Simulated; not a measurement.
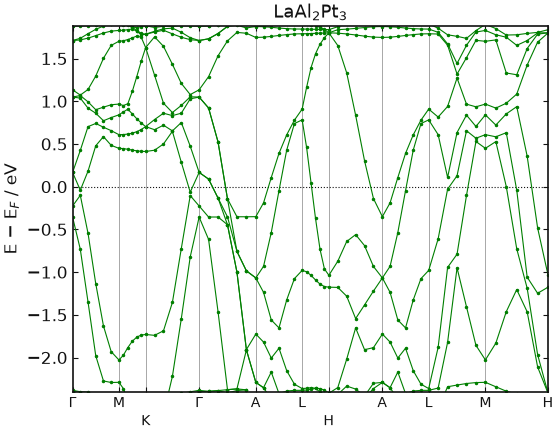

Band structure. Energies are counted from the Fermi level. The path runs straight from each named point to the next. The path has few k points, so lines between them are rough.

> What lattice type does the k path imply?

A hexagonal (primitive) lattice: the path Γ–M–K–Γ–A–L–H–A–L–M–H runs through the special points of its Brillouin zone.

The input:

```
crystal:
  lattice:
    - [5.56025, 0.0, 0.0]
    - [-2.780125, 4.81532, 0.0]
    - [0.0, 0.0, 3.934318]
  atoms:
    - { symbol: Pt, position: [0.5, 0.0, 0.5] }
    - { symbol: Pt, position: [0.5, 0.5, 0.5] }
    - { symbol: Pt, position: [0.0, 0.5, 0.5] }
    - { symbol: La, position: [0.0, 0.0, 0.0] }
    - { symbol: Al, position: [0.3333, 0.6667, 0.0] }
    - { symbol: Al, position: [0.6666, 0.3333, 0.0] }
  symmetry: { tolerance: 0.0003 }
kpoints:
  mp_grid: { grid: [7, 7, 9], shift: [0, 0, 0] }
  band_path:
    path:
      - [0.0, 0.0, 0.0]
      - [0.49999991, 1.2e-07, 0.0]
      - [0.33333327, 0.33333351, 0.0]
      - [0.0, 0.0, 0.0]
      - [0.0, 0.0, 0.5]
      - [0.49999991, 1.2e-07, 0.5]
      - [0.33333327, 0.33333351, 0.5]
      - [0.0, 0.0, 0.5]
      - [0.49999991, 1.2e-07, 0.5]
      - [0.49999991, 1.2e-07, 0.0]
      - [0.33333327, 0.33333351, 0.5]
    npoints: 6
magnetization:
  spin_polarized: false
scf:
  occupations: { method: fermi_dirac }
  lower_state_search: "off"
  max_iter: 200
hamiltonian:
  pseudopotentials: { kind: paw }
  xc: pbesol
basis:
  ecutwfc: 420
  fft_grid_basis: typed
output:
  forces: true
  stress: true
  eigenvalues: true
  bader: true
  populations: true
  elf: true
  write_potential: true
  volumetric_format: npy
  dos:
    e_range: [-12, 8]
    de: 0.05
    projected: { site_lists: { Al: [Al], La: [La], Pt: [Pt] } }
checkpoint:
  read: saved_state
```

> Is there a gap at the Fermi level?

A metal: bands cross the Fermi level along this path.

> Which levels at L lie nearest to the Fermi level?

At L the nearest levels lie 0.98 eV below and 0.78 eV above the Fermi level.

The structure was built from a prototype or by substitution, so it need not be a known phase. Spin-orbit coupling is left out, which matters for Pt.

Timing: the run behind this (6 atoms in its input) took 62 s on one thread (processor not recorded). The program was a development build.
